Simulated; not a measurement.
# Zr/AlN/TaC: predicting the current at a higher bias

How it was computed: unnamed code, plane waves with PAW datasets, PBE. The lower electrode is Zr (hcp 0001), the upper TaC (rock salt 111) and the barrier 4 atomic planes of AlN (zinc blende 111), 8.0 Å between the electrodes' last planes; the interfaces come from a short slab relaxed first (with D3(BJ) where the barrier is layered). Density and potential are solved under bias with the ions held; a positive bias raises the lower lead's Fermi level. The zero-bias conductance is G₀ = 1.65e13 S/m². The mesh check is the change of the current on every other mesh point.

Runs in hand:

```
V (V)  J (ampere/m²)  J / G₀V  mesh check (%)  lead misfit (meV)
−0.30       −1.07e13   2.1595              34                 63
+0.30        1.09e13   2.2053               3                 71
```

Q: Write J = G₀V (1 + aV + bV²), the first terms of a series in the bias, fix a and b from the two rows, and predict J at +0.5 V.

**Worked fit.** The odd part gives a = (2.2053 − 2.1595) / (2 × 0.3) = 0.076 V⁻¹, and the even part b = ((2.2053 + 2.1595) / 2 − 1) / 0.3² = 13.138 V⁻². At 0.5 V the bracket is 1 + (0.038) + (3.284) = 4.323, so J = 3.56e13 ampere/m².

What the calculation gave: The run gave 3.45e13 ampere/m² (J / G₀V = 4.195), with a mesh check of 16 %. The prediction is 1.03 times that, a miss under 10 %. The square term already exceeds 1 at 0.3 V, so the series is no small correction. The agreement is closer than the mesh checks warrant.

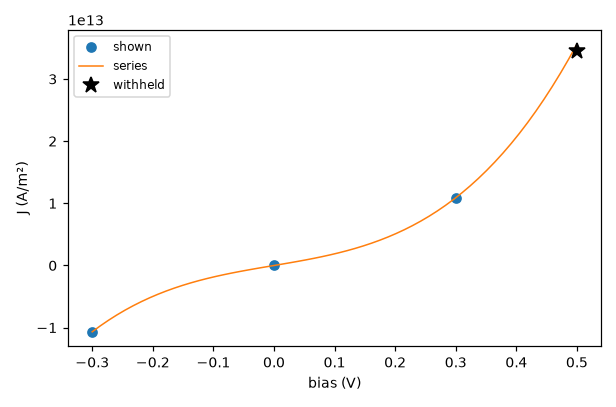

Series and withheld point.

Caveats: The interfaces are ideal, one cell wide, strained to a common net and relaxed from one registry with their symmetry kept. No spin-orbit coupling, phonons, disorder or image charges enter. The rows shown are chosen by tests on error estimates (under 100 to 120 %), lead steps (under 150 meV, though the program warns over 25), intact interfaces and, for fits, a steady trend in the rows shown; the data set holds 87 series of this kind, and not all pass.

Wall times in the study that this comes from, which may hold more runs than are used here (PBE, cutoff 420 eV), all on 4 threads of Arm Neoverse V1, shared host:

| run | formula | atoms | k-mesh | wall time |
| --- | --- | --- | --- | --- |
| cell relaxation | Zr | 2 | 12×12×6 | 2.7 s |
| cell relaxation | TaC | 6 | 12×12×4 | 5.7 s |
| relaxation of atoms | Zr4Ta2Al3C2N3 | 14 | 8×8×1 | 33 s |
| SCF and current under bias | Zr11Ta8Al2C8N2 | 31 | 12×12×1 | 26 min |

[Logs are printed without paths, hosts, clocks, repeated set-up lines and the standing remarks that a program may print on its own settings, such as how far it seeks lower states.]
